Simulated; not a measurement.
Molecular dynamics, with input and output: C$_{2}$H$_{9}$NSi (part 1 of 3)

System: C$_{2}$H$_{9}$NSi.
Method: RKS PBE0-D4/STO-3G.

It belongs to a series of runs on one base structure; here: dynamics from the start. Figures and captions count atoms from 1; the log counts them from 0 in places.

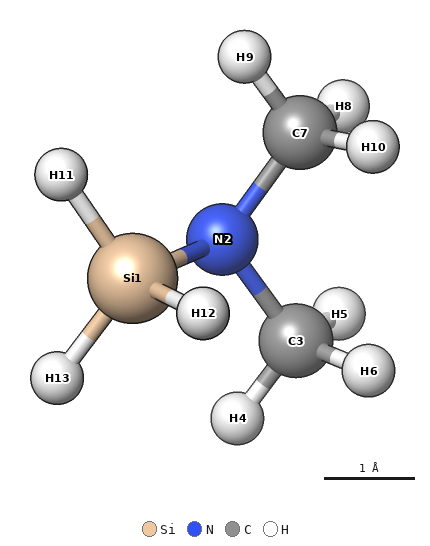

*The starting structure (ball-and-stick view, seen at a tilt; atoms are numbered from 1 in the order of the input).*

Bond lengths as drawn: C–H 1.10 to 1.11 Å, C–N 1.49 Å, H–Si 1.44 to 1.45 Å and N–Si 1.78 Å.

**Input file**
```yaml
crystal:
  periodic: [false, false, false]
  atoms:
    - { symbol: Si, position_ang: [-0.001568, 0.014201, 0.060159] }
    - { symbol: "N", position_ang: [0.17063, -0.450674, 1.76562] }
    - { symbol: C, position_ang: [-1.117189, -0.490722, 2.508828] }
    - { symbol: H, position_ang: [-1.83113, -1.134612, 1.971815] }
    - { symbol: H, position_ang: [-0.951986, -0.922265, 3.510114] }
    - { symbol: H, position_ang: [-1.591451, 0.502559, 2.650832] }
    - { symbol: C, position_ang: [1.158837, 0.37138, 2.514027] }
    - { symbol: H, position_ang: [1.316952, -0.062817, 3.515311] }
    - { symbol: H, position_ang: [2.122352, 0.362803, 1.980871] }
    - { symbol: H, position_ang: [0.855535, 1.429415, 2.656393] }
    - { symbol: H, position_ang: [1.302799, -0.068377, -0.550855] }
    - { symbol: H, position_ang: [-0.511855, 1.360718, -0.113887] }
    - { symbol: H, position_ang: [-0.920527, -0.911608, -0.556228] }
basis:
  gaussian: { orbitals: STO-3G }
hamiltonian:
  xc: pbe0
  dispersion: d4
md:
  timestep: 0.5
  n_steps: 250
  ensemble: nvt_nose_hoover
  temperature: 500.0
  initial_velocities: maxwell_boltzmann
  seed: 134907
```

Run on 1 thread of AMD EPYC (Zen 5), 32 GiB of memory available, shared host.

Launch command:
```bash
dft run input.yaml --threads 1 --pin off --max-ram 2048MiB --backend cpu --events-out ev --progress --plain --runs-dir out
```

**What the program printed**
```
Engine: dft, x86_64-unknown-linux-gnu
Functional definition: PBE0
  parameter a = 0.25
  parameter kappa = 0.804
  parameter beta = 0.06672455060314922
  exchange = (1 - a)*pbe_x(kappa = kappa, mu = beta*pi^2/3) + a*exact_x
  correlation = pbe_c(beta = beta)
475 factors; integrals over basis functions are off by at most 1.4e-5 eV
mean field evaluation 1: about -11443.5373 eV, gradient 1.9e1 eV
mean field evaluation 2: about -11443.8401 eV, gradient 1.7e1 eV
mean field evaluation 4: about -11444.6299 eV, gradient 2.6e-1 eV
mean field evaluation 8: about -11444.5820 eV, gradient 1.9e-2 eV
mean field -11444.58199546 eV, -420.5806309169 hartree, gradient 1.7e-5 eV, S^2 0.000000; 0 other end points of the search recorded, 0 dependent functions left out
the calculation of the forces begins
reference -11444.58201275 eV, -420.5806315521 hartree; 21, 21 occupied and 12, 12 virtual orbitals, 475 factors
md step     0: t =     0.00 fs  T =   500.0 K  F+E_penalty+E_count = -11444.79288951 eV  E_kin = 0.710930 eV  conserved = -11444.08195952 eV  (21 SCF iters)
these checks for a lower state are left out or cut short: starts, cluster_reference, orbital_swaps, neighbouring_geometries, increment
475 factors; integrals over basis functions are off by at most 1.4e-5 eV
mean field evaluation 16: about -11444.5638 eV, gradient 1.6e-1 eV
mean field -11444.56391012 eV, -420.5799662927 hartree, gradient 1.4e-5 eV, S^2 0.000000; 0 other end points of the search recorded, 0 dependent functions left out
the calculation of the forces begins
reference -11444.56392743 eV, -420.5799669291 hartree; 21, 21 occupied and 12, 12 virtual orbitals, 475 factors
md step     1: t =     0.50 fs  T =   487.5 K  F+E_penalty+E_count = -11444.77466583 eV  E_kin = 0.693144 eV  conserved = -11444.08152176 eV  (24 SCF iters, 3 dispersion substeps)
[... from here on the SCF iterations and repeated set-up lines of each step are left out, up to the last step ...]
md step     2: t =     1.00 fs  T =   453.8 K  F+E_penalty+E_count = -11444.72585652 eV  E_kin = 0.645226 eV  conserved = -11444.08063174 eV  (25 SCF iters, 3 dispersion substeps)
md step     3: t =     1.50 fs  T =   408.2 K  F+E_penalty+E_count = -11444.66006664 eV  E_kin = 0.580459 eV  conserved = -11444.07961286 eV  (24 SCF iters, 3 dispersion substeps)
md step     4: t =     2.00 fs  T =   361.8 K  F+E_penalty+E_count = -11444.59314511 eV  E_kin = 0.514387 eV  conserved = -11444.07877122 eV  (25 SCF iters, 3 dispersion substeps)
md step     5: t =     2.50 fs  T =   323.5 K  F+E_penalty+E_count = -11444.53832512 eV  E_kin = 0.460039 eV  conserved = -11444.07831373 eV  (25 SCF iters, 3 dispersion substeps)
md step     6: t =     3.00 fs  T =   298.6 K  F+E_penalty+E_count = -11444.50289016 eV  E_kin = 0.424633 eV  conserved = -11444.07830550 eV  (25 SCF iters, 3 dispersion substeps)
md step     7: t =     3.50 fs  T =   287.3 K  F+E_penalty+E_count = -11444.48705988 eV  E_kin = 0.408454 eV  conserved = -11444.07868159 eV  (24 SCF iters, 3 dispersion substeps)
md step     8: t =     4.00 fs  T =   285.4 K  F+E_penalty+E_count = -11444.48497901 eV  E_kin = 0.405802 eV  conserved = -11444.07928893 eV  (24 SCF iters, 3 dispersion substeps)
md step     9: t =     4.50 fs  T =   286.5 K  F+E_penalty+E_count = -11444.48715891 eV  E_kin = 0.407383 eV  conserved = -11444.07993225 eV  (24 SCF iters, 3 dispersion substeps)
md step    10: t =     5.00 fs  T =   283.8 K  F+E_penalty+E_count = -11444.48366405 eV  E_kin = 0.403476 eV  conserved = -11444.08039764 eV  (24 SCF iters, 3 dispersion substeps)
md step    11: t =     5.50 fs  T =   272.4 K  F+E_penalty+E_count = -11444.46755365 eV  E_kin = 0.387338 eV  conserved = -11444.08048594 eV  (25 SCF iters, 3 dispersion substeps)
md step    12: t =     6.00 fs  T =   251.9 K  F+E_penalty+E_count = -11444.43795529 eV  E_kin = 0.358202 eV  conserved = -11444.08008825 eV  (25 SCF iters, 3 dispersion substeps)
md step    13: t =     6.50 fs  T =   226.9 K  F+E_penalty+E_count = -11444.40154122 eV  E_kin = 0.322642 eV  conserved = -11444.07930233 eV  (24 SCF iters, 3 dispersion substeps)
md step    14: t =     7.00 fs  T =   205.9 K  F+E_penalty+E_count = -11444.37074516 eV  E_kin = 0.292731 eV  conserved = -11444.07848720 eV  (24 SCF iters, 3 dispersion substeps)
md step    15: t =     7.50 fs  T =   197.3 K  F+E_penalty+E_count = -11444.35813972 eV  E_kin = 0.280569 eV  conserved = -11444.07811743 eV  (25 SCF iters, 3 dispersion substeps)
md step    16: t =     8.00 fs  T =   205.0 K  F+E_penalty+E_count = -11444.36932616 eV  E_kin = 0.291498 eV  conserved = -11444.07845699 eV  (25 SCF iters, 3 dispersion substeps)
md step    17: t =     8.50 fs  T =   225.4 K  F+E_penalty+E_count = -11444.39908129 eV  E_kin = 0.320472 eV  conserved = -11444.07933513 eV  (21 SCF iters, 3 dispersion substeps)
md step    18: t =     9.00 fs  T =   249.3 K  F+E_penalty+E_count = -11444.43391932 eV  E_kin = 0.354494 eV  conserved = -11444.08026761 eV  (24 SCF iters, 3 dispersion substeps)
md step    19: t =     9.50 fs  T =   266.9 K  F+E_penalty+E_count = -11444.45931924 eV  E_kin = 0.379494 eV  conserved = -11444.08080338 eV  (25 SCF iters, 3 dispersion substeps)
md step    20: t =    10.00 fs  T =   272.2 K  F+E_penalty+E_count = -11444.46661813 eV  E_kin = 0.386974 eV  conserved = -11444.08077265 eV  (25 SCF iters, 3 dispersion substeps)
md step    21: t =    10.50 fs  T =   265.0 K  F+E_penalty+E_count = -11444.45580313 eV  E_kin = 0.376792 eV  conserved = -11444.08029908 eV  (24 SCF iters, 3 dispersion substeps)
md step    22: t =    11.00 fs  T =   250.1 K  F+E_penalty+E_count = -11444.43382238 eV  E_kin = 0.355610 eV  conserved = -11444.07966137 eV  (24 SCF iters, 3 dispersion substeps)
md step    23: t =    11.50 fs  T =   234.1 K  F+E_penalty+E_count = -11444.41039243 eV  E_kin = 0.332870 eV  conserved = -11444.07913178 eV  (25 SCF iters, 3 dispersion substeps)
md step    24: t =    12.00 fs  T =   222.7 K  F+E_penalty+E_count = -11444.39377111 eV  E_kin = 0.316674 eV  conserved = -11444.07886649 eV  (25 SCF iters, 3 dispersion substeps)
md step    25: t =    12.50 fs  T =   218.9 K  F+E_penalty+E_count = -11444.38822235 eV  E_kin = 0.311273 eV  conserved = -11444.07888152 eV  (24 SCF iters, 3 dispersion substeps)
md step    26: t =    13.00 fs  T =   222.7 K  F+E_penalty+E_count = -11444.39361878 eV  E_kin = 0.316621 eV  conserved = -11444.07910189 eV  (25 SCF iters, 3 dispersion substeps)
md step    27: t =    13.50 fs  T =   231.6 K  F+E_penalty+E_count = -11444.40651365 eV  E_kin = 0.329373 eV  conserved = -11444.07943134 eV  (25 SCF iters, 3 dispersion substeps)
md step    28: t =    14.00 fs  T =   242.2 K  F+E_penalty+E_count = -11444.42166327 eV  E_kin = 0.344369 eV  conserved = -11444.07978883 eV  (25 SCF iters, 3 dispersion substeps)
md step    29: t =    14.50 fs  T =   250.4 K  F+E_penalty+E_count = -11444.43342012 eV  E_kin = 0.356036 eV  conserved = -11444.08009875 eV  (25 SCF iters, 3 dispersion substeps)
md step    30: t =    15.00 fs  T =   253.0 K  F+E_penalty+E_count = -11444.43706322 eV  E_kin = 0.359747 eV  conserved = -11444.08026597 eV  (25 SCF iters, 3 dispersion substeps)
md step    31: t =    15.50 fs  T =   248.5 K  F+E_penalty+E_count = -11444.43035598 eV  E_kin = 0.353368 eV  conserved = -11444.08018014 eV  (24 SCF iters, 3 dispersion substeps)
md step    32: t =    16.00 fs  T =   238.3 K  F+E_penalty+E_count = -11444.41519606 eV  E_kin = 0.338856 eV  conserved = -11444.07977641 eV  (24 SCF iters, 3 dispersion substeps)
md step    33: t =    16.50 fs  T =   227.1 K  F+E_penalty+E_count = -11444.39839080 eV  E_kin = 0.322929 eV  conserved = -11444.07914138 eV  (25 SCF iters, 3 dispersion substeps)
md step    34: t =    17.00 fs  T =   221.8 K  F+E_penalty+E_count = -11444.39005381 eV  E_kin = 0.315405 eV  conserved = -11444.07857050 eV  (24 SCF iters, 3 dispersion substeps)
md step    35: t =    17.50 fs  T =   228.4 K  F+E_penalty+E_count = -11444.39896083 eV  E_kin = 0.324682 eV  conserved = -11444.07845329 eV  (22 SCF iters, 3 dispersion substeps)
md step    36: t =    18.00 fs  T =   247.7 K  F+E_penalty+E_count = -11444.42673433 eV  E_kin = 0.352196 eV  conserved = -11444.07898978 eV  (24 SCF iters, 3 dispersion substeps)
md step    37: t =    18.50 fs  T =   274.1 K  F+E_penalty+E_count = -11444.46500280 eV  E_kin = 0.389792 eV  conserved = -11444.07997489 eV  (24 SCF iters, 3 dispersion substeps)
md step    38: t =    19.00 fs  T =   297.3 K  F+E_penalty+E_count = -11444.49854041 eV  E_kin = 0.422755 eV  conserved = -11444.08090180 eV  (25 SCF iters, 3 dispersion substeps)
md step    39: t =    19.50 fs  T =   307.4 K  F+E_penalty+E_count = -11444.51285611 eV  E_kin = 0.437046 eV  conserved = -11444.08130809 eV  (25 SCF iters, 3 dispersion substeps)
md step    40: t =    20.00 fs  T =   299.6 K  F+E_penalty+E_count = -11444.50121752 eV  E_kin = 0.426055 eV  conserved = -11444.08105215 eV  (25 SCF iters, 3 dispersion substeps)
md step    41: t =    20.50 fs  T =   276.3 K  F+E_penalty+E_count = -11444.46698714 eV  E_kin = 0.392927 eV  conserved = -11444.08032937 eV  (25 SCF iters, 3 dispersion substeps)
md step    42: t =    21.00 fs  T =   244.7 K  F+E_penalty+E_count = -11444.42085586 eV  E_kin = 0.347985 eV  conserved = -11444.07949286 eV  (25 SCF iters, 3 dispersion substeps)
md step    43: t =    21.50 fs  T =   213.6 K  F+E_penalty+E_count = -11444.37554946 eV  E_kin = 0.303648 eV  conserved = -11444.07884255 eV  (25 SCF iters, 3 dispersion substeps)
md step    44: t =    22.00 fs  T =   189.8 K  F+E_penalty+E_count = -11444.34117494 eV  E_kin = 0.269893 eV  conserved = -11444.07851228 eV  (25 SCF iters, 3 dispersion substeps)
md step    45: t =    22.50 fs  T =   177.2 K  F+E_penalty+E_count = -11444.32297829 eV  E_kin = 0.251990 eV  conserved = -11444.07848911 eV  (24 SCF iters, 3 dispersion substeps)
md step    46: t =    23.00 fs  T =   176.1 K  F+E_penalty+E_count = -11444.32136748 eV  E_kin = 0.250443 eV  conserved = -11444.07869513 eV  (25 SCF iters, 3 dispersion substeps)
md step    47: t =    23.50 fs  T =   184.3 K  F+E_penalty+E_count = -11444.33304989 eV  E_kin = 0.262054 eV  conserved = -11444.07904996 eV  (24 SCF iters, 3 dispersion substeps)
md step    48: t =    24.00 fs  T =   197.8 K  F+E_penalty+E_count = -11444.35234803 eV  E_kin = 0.281234 eV  conserved = -11444.07947827 eV  (25 SCF iters, 3 dispersion substeps)
md step    49: t =    24.50 fs  T =   211.9 K  F+E_penalty+E_count = -11444.37250899 eV  E_kin = 0.301327 eV  conserved = -11444.07988760 eV  (24 SCF iters, 3 dispersion substeps)
md step    50: t =    25.00 fs  T =   222.4 K  F+E_penalty+E_count = -11444.38726859 eV  E_kin = 0.316190 eV  conserved = -11444.08015480 eV  (25 SCF iters, 3 dispersion substeps)
md step    51: t =    25.50 fs  T =   226.5 K  F+E_penalty+E_count = -11444.39279442 eV  E_kin = 0.322108 eV  conserved = -11444.08015496 eV  (25 SCF iters, 3 dispersion substeps)
md step    52: t =    26.00 fs  T =   224.8 K  F+E_penalty+E_count = -11444.38953256 eV  E_kin = 0.319569 eV  conserved = -11444.07983648 eV  (25 SCF iters, 3 dispersion substeps)
md step    53: t =    26.50 fs  T =   220.7 K  F+E_penalty+E_count = -11444.38282030 eV  E_kin = 0.313793 eV  conserved = -11444.07930792 eV  (23 SCF iters, 3 dispersion substeps)
md step    54: t =    27.00 fs  T =   220.0 K  F+E_penalty+E_count = -11444.38103059 eV  E_kin = 0.312871 eV  conserved = -11444.07885312 eV  (25 SCF iters, 3 dispersion substeps)
md step    55: t =    27.50 fs  T =   227.5 K  F+E_penalty+E_count = -11444.39119624 eV  E_kin = 0.323530 eV  conserved = -11444.07878753 eV  (24 SCF iters, 3 dispersion substeps)
md step    56: t =    28.00 fs  T =   243.8 K  F+E_penalty+E_count = -11444.41434517 eV  E_kin = 0.346717 eV  conserved = -11444.07921119 eV  (24 SCF iters, 3 dispersion substeps)
md step    57: t =    28.50 fs  T =   264.6 K  F+E_penalty+E_count = -11444.44409123 eV  E_kin = 0.376290 eV  conserved = -11444.07989116 eV  (24 SCF iters, 3 dispersion substeps)
md step    58: t =    29.00 fs  T =   282.9 K  F+E_penalty+E_count = -11444.47009315 eV  E_kin = 0.402311 eV  conserved = -11444.08042801 eV  (24 SCF iters, 3 dispersion substeps)
md step    59: t =    29.50 fs  T =   293.0 K  F+E_penalty+E_count = -11444.48395639 eV  E_kin = 0.416632 eV  conserved = -11444.08056482 eV  (25 SCF iters, 3 dispersion substeps)
md step    60: t =    30.00 fs  T =   293.0 K  F+E_penalty+E_count = -11444.48313236 eV  E_kin = 0.416641 eV  conserved = -11444.08034552 eV  (24 SCF iters, 3 dispersion substeps)
md step    61: t =    30.50 fs  T =   284.8 K  F+E_penalty+E_count = -11444.47044205 eV  E_kin = 0.404897 eV  conserved = -11444.08001331 eV  (24 SCF iters, 3 dispersion substeps)
md step    62: t =    31.00 fs  T =   271.4 K  F+E_penalty+E_count = -11444.45061831 eV  E_kin = 0.385909 eV  conserved = -11444.07977870 eV  (24 SCF iters, 3 dispersion substeps)
md step    63: t =    31.50 fs  T =   255.4 K  F+E_penalty+E_count = -11444.42717464 eV  E_kin = 0.363143 eV  conserved = -11444.07967988 eV  (25 SCF iters, 3 dispersion substeps)
md step    64: t =    32.00 fs  T =   237.9 K  F+E_penalty+E_count = -11444.40170049 eV  E_kin = 0.338278 eV  conserved = -11444.07962117 eV  (24 SCF iters, 3 dispersion substeps)
md step    65: t =    32.50 fs  T =   219.7 K  F+E_penalty+E_count = -11444.37513427 eV  E_kin = 0.312348 eV  conserved = -11444.07950557 eV  (24 SCF iters, 3 dispersion substeps)
md step    66: t =    33.00 fs  T =   201.9 K  F+E_penalty+E_count = -11444.34916497 eV  E_kin = 0.287051 eV  conserved = -11444.07932133 eV  (24 SCF iters, 3 dispersion substeps)
md step    67: t =    33.50 fs  T =   186.4 K  F+E_penalty+E_count = -11444.32646193 eV  E_kin = 0.264994 eV  conserved = -11444.07913403 eV  (24 SCF iters, 3 dispersion substeps)
md step    68: t =    34.00 fs  T =   175.0 K  F+E_penalty+E_count = -11444.30976562 eV  E_kin = 0.248840 eV  conserved = -11444.07902641 eV  (24 SCF iters, 3 dispersion substeps)
md step    69: t =    34.50 fs  T =   168.9 K  F+E_penalty+E_count = -11444.30070245 eV  E_kin = 0.240188 eV  conserved = -11444.07903880 eV  (24 SCF iters, 3 dispersion substeps)
md step    70: t =    35.00 fs  T =   168.1 K  F+E_penalty+E_count = -11444.29920875 eV  E_kin = 0.239013 eV  conserved = -11444.07914202 eV  (24 SCF iters, 3 dispersion substeps)
md step    71: t =    35.50 fs  T =   171.7 K  F+E_penalty+E_count = -11444.30396753 eV  E_kin = 0.244096 eV  conserved = -11444.07925305 eV  (24 SCF iters, 3 dispersion substeps)
md step    72: t =    36.00 fs  T =   178.8 K  F+E_penalty+E_count = -11444.31361545 eV  E_kin = 0.254165 eV  conserved = -11444.07928872 eV  (24 SCF iters, 3 dispersion substeps)
md step    73: t =    36.50 fs  T =   189.2 K  F+E_penalty+E_count = -11444.32790171 eV  E_kin = 0.268991 eV  conserved = -11444.07923792 eV  (21 SCF iters, 3 dispersion substeps)
md step    74: t =    37.00 fs  T =   203.6 K  F+E_penalty+E_count = -11444.34775833 eV  E_kin = 0.289421 eV  conserved = -11444.07919613 eV  (24 SCF iters, 3 dispersion substeps)
md step    75: t =    37.50 fs  T =   222.2 K  F+E_penalty+E_count = -11444.37382810 eV  E_kin = 0.315966 eV  conserved = -11444.07930690 eV  (24 SCF iters, 3 dispersion substeps)
md step    76: t =    38.00 fs  T =   244.0 K  F+E_penalty+E_count = -11444.40440261 eV  E_kin = 0.346873 eV  conserved = -11444.07962548 eV  (24 SCF iters, 3 dispersion substeps)
md step    77: t =    38.50 fs  T =   265.6 K  F+E_penalty+E_count = -11444.43479094 eV  E_kin = 0.377614 eV  conserved = -11444.07999485 eV  (24 SCF iters, 3 dispersion substeps)
md step    78: t =    39.00 fs  T =   283.3 K  F+E_penalty+E_count = -11444.45944995 eV  E_kin = 0.402863 eV  conserved = -11444.08019299 eV  (24 SCF iters, 3 dispersion substeps)
md step    79: t =    39.50 fs  T =   295.1 K  F+E_penalty+E_count = -11444.47527241 eV  E_kin = 0.419606 eV  conserved = -11444.08011294 eV  (24 SCF iters, 3 dispersion substeps)
md step    80: t =    40.00 fs  T =   301.4 K  F+E_penalty+E_count = -11444.48316168 eV  E_kin = 0.428619 eV  conserved = -11444.07986508 eV  (24 SCF iters, 3 dispersion substeps)
md step    81: t =    40.50 fs  T =   304.6 K  F+E_penalty+E_count = -11444.48650353 eV  E_kin = 0.433073 eV  conserved = -11444.07965260 eV  (24 SCF iters, 3 dispersion substeps)
md step    82: t =    41.00 fs  T =   306.5 K  F+E_penalty+E_count = -11444.48827423 eV  E_kin = 0.435838 eV  conserved = -11444.07957581 eV  (24 SCF iters, 3 dispersion substeps)
md step    83: t =    41.50 fs  T =   308.1 K  F+E_penalty+E_count = -11444.48952805 eV  E_kin = 0.438020 eV  conserved = -11444.07957923 eV  (23 SCF iters, 3 dispersion substeps)
md step    84: t =    42.00 fs  T =   309.1 K  F+E_penalty+E_count = -11444.49010172 eV  E_kin = 0.439562 eV  conserved = -11444.07955665 eV  (24 SCF iters, 3 dispersion substeps)
md step    85: t =    42.50 fs  T =   309.9 K  F+E_penalty+E_count = -11444.49013023 eV  E_kin = 0.440639 eV  conserved = -11444.07946601 eV  (24 SCF iters, 3 dispersion substeps)
md step    86: t =    43.00 fs  T =   311.1 K  F+E_penalty+E_count = -11444.49070130 eV  E_kin = 0.442292 eV  conserved = -11444.07935397 eV  (25 SCF iters, 3 dispersion substeps)
md step    87: t =    43.50 fs  T =   313.6 K  F+E_penalty+E_count = -11444.49324408 eV  E_kin = 0.445876 eV  conserved = -11444.07929871 eV  (25 SCF iters, 3 dispersion substeps)
md step    88: t =    44.00 fs  T =   317.9 K  F+E_penalty+E_count = -11444.49840664 eV  E_kin = 0.451994 eV  conserved = -11444.07934836 eV  (25 SCF iters, 3 dispersion substeps)
md step    89: t =    44.50 fs  T =   323.4 K  F+E_penalty+E_count = -11444.50534029 eV  E_kin = 0.459825 eV  conserved = -11444.07948179 eV  (24 SCF iters, 3 dispersion substeps)
md step    90: t =    45.00 fs  T =   328.6 K  F+E_penalty+E_count = -11444.51191561 eV  E_kin = 0.467288 eV  conserved = -11444.07965234 eV  (24 SCF iters, 3 dispersion substeps)
md step    91: t =    45.50 fs  T =   331.9 K  F+E_penalty+E_count = -11444.51563071 eV  E_kin = 0.471967 eV  conserved = -11444.07976882 eV  (22 SCF iters, 3 dispersion substeps)
md step    92: t =    46.00 fs  T =   332.2 K  F+E_penalty+E_count = -11444.51487053 eV  E_kin = 0.472294 eV  conserved = -11444.07977718 eV  (25 SCF iters, 3 dispersion substeps)
md step    93: t =    46.50 fs  T =   329.4 K  F+E_penalty+E_count = -11444.50967975 eV  E_kin = 0.468290 eV  conserved = -11444.07969074 eV  (25 SCF iters, 3 dispersion substeps)
md step    94: t =    47.00 fs  T =   324.5 K  F+E_penalty+E_count = -11444.50153493 eV  E_kin = 0.461342 eV  conserved = -11444.07958987 eV  (25 SCF iters, 3 dispersion substeps)
md step    95: t =    47.50 fs  T =   318.7 K  F+E_penalty+E_count = -11444.49214975 eV  E_kin = 0.453077 eV  conserved = -11444.07955822 eV  (25 SCF iters, 3 dispersion substeps)
md step    96: t =    48.00 fs  T =   312.4 K  F+E_penalty+E_count = -11444.48226038 eV  E_kin = 0.444227 eV  conserved = -11444.07959516 eV  (26 SCF iters, 3 dispersion substeps)
md step    97: t =    48.50 fs  T =   305.7 K  F+E_penalty+E_count = -11444.47160911 eV  E_kin = 0.434625 eV  conserved = -11444.07960994 eV  (25 SCF iters, 3 dispersion substeps)
```

Time and hardware: the PBE0-D4/STO-3G dynamics run behind this (13 atoms in its input) took 3.2 min (wall time) on one thread of AMD EPYC 9R45 (Zen 5). The machine was shared, and the program was a development build.
